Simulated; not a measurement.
# H6N3NbO: vertical energies of changing the electron count in Python

What does it cost to change the electron count of H6N3NbO? The task is vertical energies of changing the electron count, for H6N3NbO. SMILES: [NH2][Nb]([NH2])([NH2])=[O].

All numbers are computed with an electronic-structure code, driven from Python. Level of theory: r2SCAN/def2-SVPD.

### Step 1. The structure

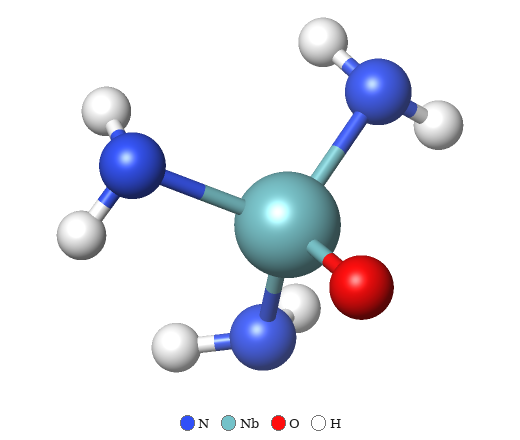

The starting structure, viewed from a chosen angle; nitrogen blue, niobium teal, oxygen red, hydrogen white.

The script holds or builds the structure itself.

### Step 2. The code

Contents of ip_h6n3nbo.py:

```python
"""Removing and adding an electron on H6N3NbO at fixed geometry."""

import dft as az


def energy(molecule, charge=0, unpaired=0):
    calc = molecule.calculation().basis(gaussian="def2-SVPD").functional("r2scan")
    if charge:
        calc = calc.charge(charge)
    if unpaired:
        calc = calc.spin("collinear", total=unpaired)
    report = calc.run(threads=1, backend="cpu").report
    if report["published_state_doubts"]:
        print("  doubts:", report["published_state_doubts"])
    return report["free_energy_ev"]


def main() -> None:
    mol = (
        az.Crystal.molecule()
        .atom("N", (-1.5161, 1.0208, 0.1023))
        .atom("Nb", (0.3938, 0.3599, 0.4548))
        .atom("N", (0.2734, -1.5974, 1.2295))
        .atom("N", (1.5602, 0.3534, -1.3623))
        .atom("O", (1.2231, 1.4483, 1.6268))
        .atom("H", (-1.6395, 1.2376, -0.9408))
        .atom("H", (-2.185, 0.2819, 0.3265))
        .atom("H", (0.1549, -2.2186, 0.4309))
        .atom("H", (-0.5326, -1.618, 1.9012))
        .atom("H", (1.1726, -0.4998, -1.8635))
        .atom("H", (1.1605, 1.1748, -1.8848))
    )

    # total-energy differences at one geometry
    parent = energy(mol, 0, 0)
    cation = energy(mol, 1, 1)
    print(f"E(N)   = {parent:.5f} eV")
    print(f"E(N-1) = {cation:.5f} eV  (1 unpaired)")
    print(f"vertical ionisation energy {cation - parent:.3f} eV")
    anion = energy(mol, -1, 1)
    print(f"E(N+1) = {anion:.5f} eV  (1 unpaired)")
    print(f"vertical electron affinity {parent - anion:.3f} eV" + ("" if anion < parent else " (unbound in this basis)"))
    print(f"fundamental gap IP - EA = {cation + anion - 2 * parent:.3f} eV")


if __name__ == "__main__":
    main()
```

### Step 3. What the engine is handed

The package turns the script's settings into the engine's input (first run):

```yaml
crystal:
  periodic: [false, false, false]
  atoms:
    - { symbol: "N", position_ang: [-1.5161, 1.0208, 0.1023] }
    - { symbol: Nb, position_ang: [0.3938, 0.3599, 0.4548] }
    - { symbol: "N", position_ang: [0.2734, -1.5974, 1.2295] }
    - { symbol: "N", position_ang: [1.5602, 0.3534, -1.3623] }
    - { symbol: O, position_ang: [1.2231, 1.4483, 1.6268] }
    - { symbol: H, position_ang: [-1.6395, 1.2376, -0.9408] }
    - { symbol: H, position_ang: [-2.185, 0.2819, 0.3265] }
    - { symbol: H, position_ang: [0.1549, -2.2186, 0.4309] }
    - { symbol: H, position_ang: [-0.5326, -1.618, 1.9012] }
    - { symbol: H, position_ang: [1.1726, -0.4998, -1.8635] }
    - { symbol: H, position_ang: [1.1605, 1.1748, -1.8848] }
basis:
  gaussian:
    orbitals: def2-SVPD
hamiltonian:
  xc: r2scan
```

### Step 4. Running it

The run is started by

```
> python ip_h6n3nbo.py
```

Log:

```text
E(N)   = -8161.04306 eV
E(N-1) = -8151.74221 eV  (1 unpaired)
vertical ionisation energy 9.301 eV
E(N+1) = -8161.45712 eV  (1 unpaired)
vertical electron affinity 0.414 eV
fundamental gap IP - EA = 8.887 eV
```

Wall time 3.1 min (1 thread of Arm Neoverse V2, shared host); peak memory 0.61 GiB.

### Step 5. What changed from run to run

The engine's inputs for the other runs:

Run 2, against run 1:

```diff
@@ -19,0 +20,4 @@
+magnetization:
+  spin_polarized: true
+  initial_magnetization: 1.0
+total_charge: 1.0
```

Run 3, against run 1:

```diff
@@ -19,0 +20,4 @@
+magnetization:
+  spin_polarized: true
+  initial_magnetization: 1.0
+total_charge: -1.0
```

### Step 6. What each run gave

The 3 runs, in the order started:

```csv
run,system,unpaired or total moment,energy (eV),<S²>,SCF cycles,CPU time (s)
1,H6N3NbO,not set,-8161.0431,0.00,22,12
2,"H6N3NbO, charge +1",1,-8151.7422,0.79,69,95
3,"H6N3NbO, charge -1",1,-8161.4571,0.76,65,80
```

Totals carry meaning only in balanced differences at one level of theory.

### Step 7. Outcome

| quantity | value |
| --- | --- |
| vertical ionisation energy | 9.301 eV |
| vertical electron affinity | 0.414 eV |
| runs compared | 3 |

**Reading.** The ionisation energy is a difference of two total energies at the neutral geometry. The anion lies below the neutral molecule at this geometry. At this unrelaxed geometry removing an electron costs 9.30 eV and adding one releases 0.41 eV. Reading the output:
- The geometry is a force-field or estimated start, not a minimum of this method, and the basis set is short of its limit. All parts are taken at fixed geometry, without zero-point energy. At an unrelaxed start these energies can be a whole eV from those at the minimum, and a small affinity can change sign.
- def2 sets replace the cores of elements past krypton by effective core potentials.
